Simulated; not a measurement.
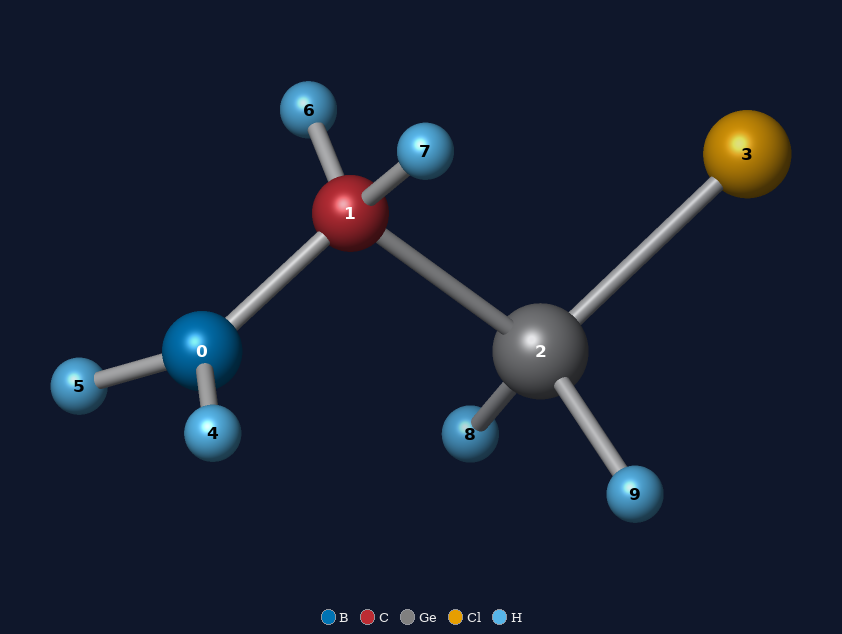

The structure as it stands in the input. Atoms are numbered from 0, in the order of the input.

Input:

```yaml
crystal:
  periodic: [false, false, false]
  atoms:
    - {symbol: B, position_ang: [-1.533398, 0.523298, -0.064925]}
    - {symbol: C, position_ang: [-0.455429, -0.469572, -0.518477]}
    - {symbol: Ge, position_ang: [1.209325, 0.030515, 0.410064]}
    - {symbol: Cl, position_ang: [2.705958, -1.377057, -0.255318]}
    - {symbol: H, position_ang: [-1.691111, 1.559288, -0.644839]}
    - {symbol: H, position_ang: [-2.182326, 0.311317, 0.919180]}
    - {symbol: H, position_ang: [-0.611329, -1.506324, -0.210963]}
    - {symbol: H, position_ang: [-0.179712, -0.415390, -1.574279]}
    - {symbol: H, position_ang: [1.107330, -0.129872, 1.931789]}
    - {symbol: H, position_ang: [1.713792, 1.422596, 0.010770]}
basis:
  gaussian: {orbitals: def2-SVP}
hamiltonian: {xc: {name: PBE}}
md: {timestep: 1 fs, n_steps: 20, ensemble: nvt_langevin, temperature: 1000, initial_velocities: maxwell_boltzmann, friction: 0.01, seed: 803}
```

Command:

```sh
dft run in.yaml --threads 4 --pin off --events-out ev --progress --plain --max-ram 10444MiB
```

Result (its end):

```
mean field -70822.96081229 eV, -2602.6958043247 hartree, gradient 2.3e-5 eV, S^2 0.000000; 1 other end points of the search recorded, 0 dependent functions left out
the calculation of the forces begins
reference -70822.96084911 eV, -2602.6958056779 hartree; 33, 33 occupied and 75, 75 virtual orbitals, 1206 factors
md step    20: t =    20.00 fs  T =   645.0 K  F+E_penalty+E_count = -70822.96081229 eV  E_kin = 0.833680 eV  (28 SCF iters)
Total energy: -70822.96084911 eV, -2602.6958056779 hartree
Atom 0 at    -1.503057     0.263226     0.172530 Å, force    -1.042785     1.470625     0.055039 eV/Å
Atom 1 at    -0.530082    -0.658328    -0.571118 Å, force     0.542215     0.598678     2.939127 eV/Å
Atom 2 at     1.196535     0.050939     0.344924 Å, force    -1.663805    -1.148824     1.084352 eV/Å
Atom 3 at     2.798962    -1.254949    -0.188002 Å, force     0.721155    -0.223128    -0.536682 eV/Å
Atom 4 at    -2.075251     1.178972    -0.467548 Å, force     0.388453    -0.452222     0.132508 eV/Å
Atom 5 at    -1.757213     0.440799     1.397064 Å, force     0.399289    -0.820740    -0.679974 eV/Å
Atom 6 at    -0.485487    -1.707425    -0.282922 Å, force     0.130452    -0.613428     0.069572 eV/Å
Atom 7 at    -0.349832    -0.439964    -1.574916 Å, force     0.028504     0.102953    -2.465634 eV/Å
Atom 8 at     1.052510    -0.263418     1.873106 Å, force     0.011566     0.218556    -0.229544 eV/Å
Atom 9 at     1.343523     1.519104     0.101430 Å, force     0.484956     0.867529    -0.368763 eV/Å
Dipole moment:     0.002043     0.045711    -0.056391 e Å
```

Self-consistency was reached.

Cost: the run behind this (10 atoms in its input) took 37 s of wall time on 4 threads (processor not recorded). The program was a development build.
